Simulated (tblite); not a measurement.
Frequency calculation of C2H7BSi

The run: frequency calculation of C2H7BSi, SMILES B[SiH]1CC1. Method and program: GFN2-xTB harmonic vibrations, gas phase (tblite 0.8.0).

It belongs to a series of runs on one base structure; here: terminal F group replaced by H.

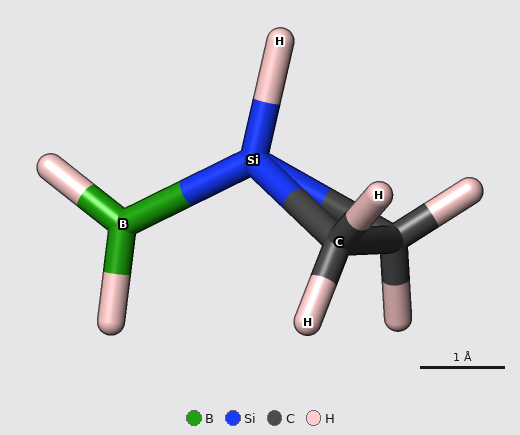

The input geometry (stick view, seen at a tilt). Bond lengths as drawn: B–H 1.17 Å, B–Si 1.90 Å, C–C 1.49 Å, C–H 1.08 Å, C–Si 1.92 Å and H–Si 1.47 Å.

### Input file
```
{"job": {"kind": "ir", "xc": "GFN2-xTB", "basis": "xTB"}, "charge": 0, "multiplicity": 1}
B      2.112943    -0.140722    -0.035199
Si     0.374141     0.020785     0.715224
C     -1.058355     0.801685    -0.302358
C     -1.156246    -0.685946    -0.209655
H      2.289766    -0.228855    -1.189808
H      3.060271    -0.157185     0.654751
H     -0.005358     0.131188     2.130556
H     -1.806350     1.372153     0.226652
H     -0.837284     1.216280    -1.274336
H     -1.968758    -1.083290     0.378974
H     -0.999347    -1.243422    -1.120763
```

The first line tells a small driver script what to run in tblite; the rest is the geometry in Å.

Run on 1 CPU thread, shared host.

Launch command:
```bash
OMP_NUM_THREADS=1 python <driver script> task.json out
```

### Output
```
mode    cm-1     km/mol
  1     141.2      0.96
  2     159.9      5.45
  3     256.6      0.01
  4     515.1     60.58
  5     605.9      8.20
  6     631.3      8.57
  7     658.1     17.62
  8     705.4      5.61
  9     722.5      7.58
 10     743.7     77.99
 11     764.7     83.99
 12     796.4     31.04
 13     853.9     24.04
 14     987.1    117.41
 15    1007.2     25.81
 16    1129.5     74.25
 17    1174.1      0.00
 18    1200.2     38.19
 19    1428.8      0.17
 20    1460.7      3.43
 21    2215.8    350.95
 22    2625.1    128.55
 23    2652.5    127.15
 24    3069.7     27.30
 25    3074.3     13.28
 26    3077.5      2.36
 27    3096.6     65.57
```

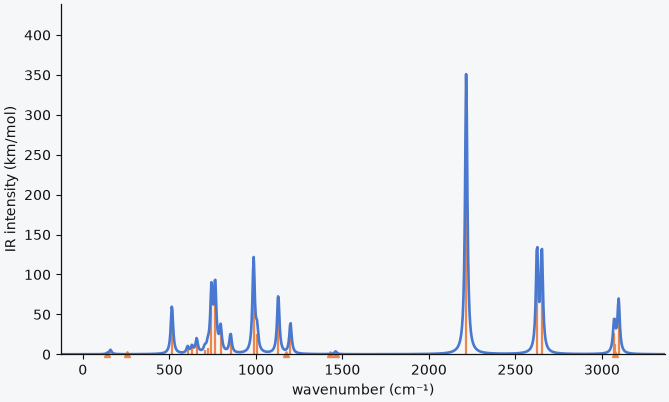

Harmonic infrared spectrum, unscaled: sticks (degenerate modes added up, dark ones marked on the axis) with a Lorentzian envelope of 16 cm⁻¹ full width, scaled to the tallest stick. 27 modes from 141 to 3097 cm⁻¹, none imaginary. The strongest line is at 2216 cm⁻¹ (351 km/mol).

### Results in brief

| quantity | value |
| --- | --- |
| outcome | converged |
| total energy | −292.0040 eV |
| zero-point energy | 51.1130 kcal/mol |
| peak memory | 0.18 GiB |

Run time: the GFN2-xTB harmonic vibrations run behind this (11 atoms in its input) took 0.16 s of wall time on one thread of Arm Neoverse V2. The machine was shared, so the time is rough.
